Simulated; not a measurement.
# K₂Na₂CaMg₂Al₄Fe₃Si₁₇O₄₈ glass: how the network is joined

A K₂Na₂CaMg₂Al₄Fe₃Si₁₇O₄₈ glass at 2.70 g/cm³. The cell comes from a melt at 3000 K, run with Guillot and Sator's pair potential (2007) with the boron terms of Wang and co-workers (2018) and cooled to 300 K at 50 K/ps, and the energy was minimised.

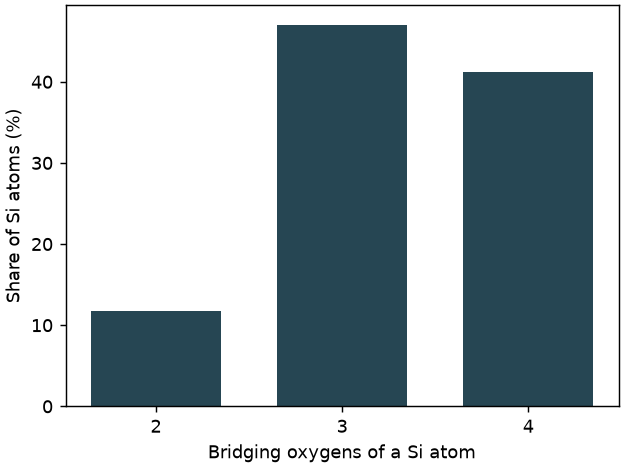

All 17 Si atoms have four oxygen neighbours. Bonds to Fe, Mg, Ca, Na and K aren't counted here. An oxygen bridges where it is bound to two or more Si or Al atoms: 35 of the 48 oxygens do, 13 hang on one such atom. On average a Si atom has 3.29 bridging oxygens. Neighbouring units (each a Si or Al atom with its oxygens) share one corner each, never an edge.

Values given without a source come from calculations.

Cost of the run (SCF, PBE, spin-polarised, K2Na2CaMg2Al4Fe3Si17O48, 79 atoms, k-mesh 1×1×1, cutoff 420 eV): 56 s of wall time on 4 threads of Intel Xeon Platinum 8259CL at 2.50GHz (Skylake/Cascade Lake), shared host.
